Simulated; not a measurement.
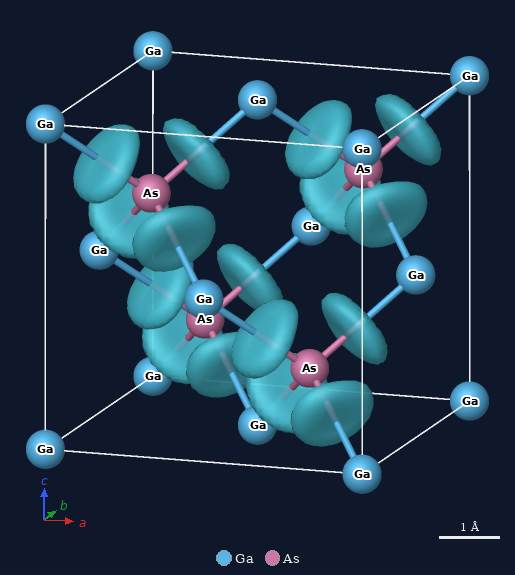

Figure 1: GaAs. Isosurface of the ELF at 0.7 (cyan), seen slightly off an axis. Core shells and regions of very low density are left out. Sticks mark near contacts.

Space group F-43m; a generated structure, not necessarily the stable one.

Level of theory: DFT HSE06, spin-orbit coupling, plane waves, PAW.

Input file:

```
crystal:
  lattice:
    - [0.0, 2.82665, 2.82665]
    - [2.82665, 0.0, 2.82665]
    - [2.82665, 2.82665, 0.0]
  atoms:
    - { symbol: Ga, position: [0.0, 0.0, 0.0] }
    - { symbol: As, position: [0.25, 0.25, 0.25] }
scf:
  occupations: { method: gaussian, width: 0.01 }
output:
  eigenvalues: true
  eigenstates:
    kpoints: [[0, 0, 0], [0.5, 0.5, 0.5], [0.5, 0, 0.5]]
    top_band: c2
    e_range: [-1.5, 3]
  write_density: true
  write_potential: true
  elf: true
  volumetric_format: npy
hamiltonian:
  xc: hse06
magnetization:
  noncollinear: true
  spin_orbit: true
kpoints:
  mp_grid: { grid: [4, 4, 4] }
```

Launched as:

```sh
dft run input.yaml --threads 16 --pin off --max-ram 98304MiB --backend cpu --events-out ev --progress --plain --runs-dir out
```

Below, planes, directions and counts refer to the conventional cell (a = 5.65 Å, b = 5.65 Å, c = 5.65 Å, α = 90.00°, β = 90.00°, γ = 90.00°).

Question: Describe the localisation domains.

Answer: The ELF exceeds this value in 16 regions between bonded As–Ga atoms (shared pairs), counted in one cell of 8 atoms. Any copies at cell faces, edges or corners count once. Along the contacts the grid gives the following. Ga–As (2.45 Å): the ELF peaks at about 0.80 between the atoms, as expected for a shared electron pair.

Question: Does the calculation give a band gap?

Answer: It is gapped, with a Kohn–Sham gap of 1.4 eV on the k-point mesh (the band edges may lie off the mesh, which would make the gap smaller).

The HSE06 single point with spin-orbit coupling behind this (2 atoms in its input) took 21 s on 16 threads of Intel Xeon Platinum 8259CL (Skylake/Cascade Lake), with a peak memory of 1.4 GiB. The host was shared, and the program was a development build.
